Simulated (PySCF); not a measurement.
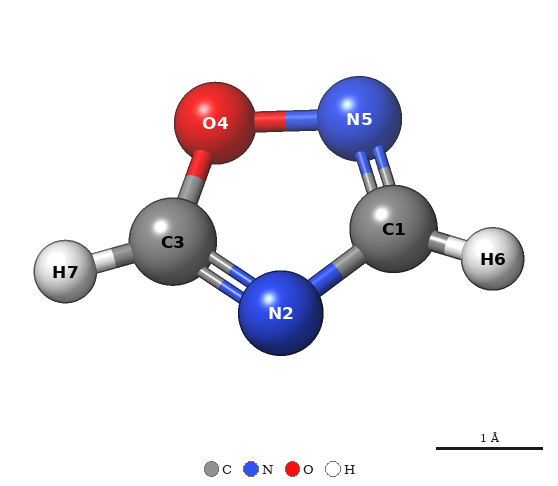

Numbered structure. Geometry: a frame of a GFN2-xTB molecular-dynamics simulation, not a minimum.

> Describe the coordination of atom 1.

C1 has 3 neighbours (N2 at 1.36, N5 at 1.29, H6 at 1.03 Å); the arrangement is trigonal planar.

> What is the geometry at N5?

N5 has 2 neighbours (C1 at 1.29, O4 at 1.36 Å); the arrangement is bent.

> What is the geometry at O4?

O4 has 2 neighbours (C3 at 1.37, N5 at 1.36 Å); the arrangement is bent.

> What is the geometry at N2?

N2 has 2 neighbours (C1 at 1.36, C3 at 1.29 Å); the arrangement is bent.

> What is the dihedral angle C3–O4–N5–C1?

0° in size, that is syn (eclipsed).

Time and hardware: the PBE0/pcSseg-1 NMR shielding run behind this (7 atoms in its input) took 11 s of wall time on one thread (processor not recorded).
